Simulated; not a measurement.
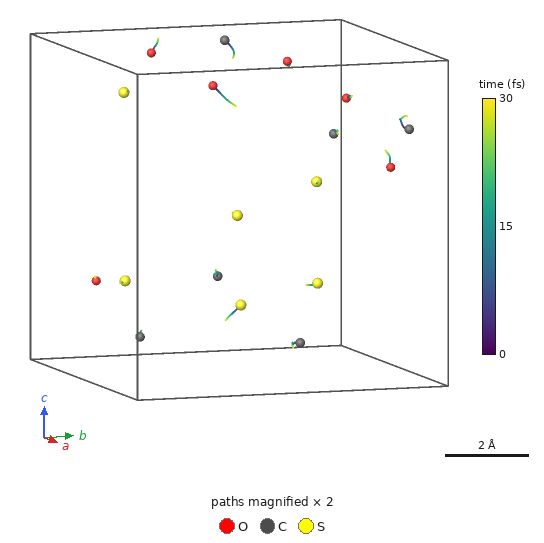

Molecular dynamics of a periodic cell with 6 OCS at 1.202 g/cm³, 30 fs long. It starts from the last geometry of an earlier run, with fresh velocities. Lines trace each atom's path, coloured by time; spheres stand at the starting positions. The excursions are magnified 2 times. Seen slightly off an axis in the simulation cell.

These are results of DFT r2SCAN-D3(BJ), scalar-relativistic, plane waves, PAW, not measurements. Settings: plane-wave cutoff 500 eV; k-point mesh 1 × 1 × 1; Fermi-Dirac smearing 0.05 eV; constant energy (NVE); velocities drawn for 700 K; time step 1.5 fs.

Input
```yaml
crystal:
  lattice:
    - [7.926408, 0.0, 0.0]
    - [0.0, 7.926408, 0.0]
    - [0.0, 0.0, 7.926408]
  atoms:
    - { symbol: O, position: [0.43188786, 0.24007098, -0.01497474] }
    - { symbol: C, position: [0.46460903, 0.19255833, 0.11930371] }
    - { symbol: S, position: [0.50928621, 0.12906334, 0.29974985] }
    - { symbol: O, position: [0.3504099, 0.8958239, 0.80740043] }
    - { symbol: C, position: [0.26690767, 0.88378442, 0.68821076] }
    - { symbol: S, position: [0.15471718, 0.86768536, 0.52766494] }
    - { symbol: O, position: [0.70093405, 0.91792792, 0.63814911] }
    - { symbol: C, position: [0.76982934, 0.95371421, 0.76206388] }
    - { symbol: S, position: [0.86325757, 1.00327882, 0.92763637] }
    - { symbol: O, position: [1.00957757, 0.20812824, 0.23376391] }
    - { symbol: C, position: [0.98734991, 0.262468, 0.36780304] }
    - { symbol: S, position: [0.95939532, 0.33547172, 0.54767976] }
    - { symbol: O, position: [0.1759879, 0.52658046, 0.8400267] }
    - { symbol: C, position: [0.2001501, 0.55604048, 0.98104676] }
    - { symbol: S, position: [0.2312777, 0.59739677, 1.17057488] }
    - { symbol: O, position: [0.64289192, 0.60519046, -0.03020116] }
    - { symbol: C, position: [0.677683, 0.63494845, 0.10866429] }
    - { symbol: S, position: [0.72312588, 0.67492152, 0.29546151] }
basis:
  ecutwfc: 500.0
kpoints:
  mp_grid: { grid: [1, 1, 1] }
hamiltonian:
  xc: r2scan
  dispersion: d3bj
scf:
  occupations: { method: fermi_dirac, width: 0.05 }
  lower_state_search: "off"
md:
  timestep: 1.5
  n_steps: 20
  ensemble: nve
  temperature: 700.0
  initial_velocities: maxwell_boltzmann
  seed: 217282
```

Launched with:
```bash
dft run input.yaml --threads 1 --pin off --max-ram 3072MiB --backend cpu --events-out ev --progress --plain --runs-dir out
```

What do the traces tell about the motion?

In the second half of the run the atoms are, in the root-mean-square, this far from where they began (common drift taken out): O 0.19 Å, C 0.16 Å, S 0.15 Å. The heavy atoms stay within a fraction of a molecule's size of their starting places; so short a run doesn't tell a liquid from a solid.

Limits of the set-up: the periodic images lie only 7.9 Å apart, so the values are limited by the cell's size.

Cost: 12 min on 1 thread of Intel(R) Xeon(R) Platinum 8488C (Sapphire Rapids) (shared host), peak memory 1.4 GiB.
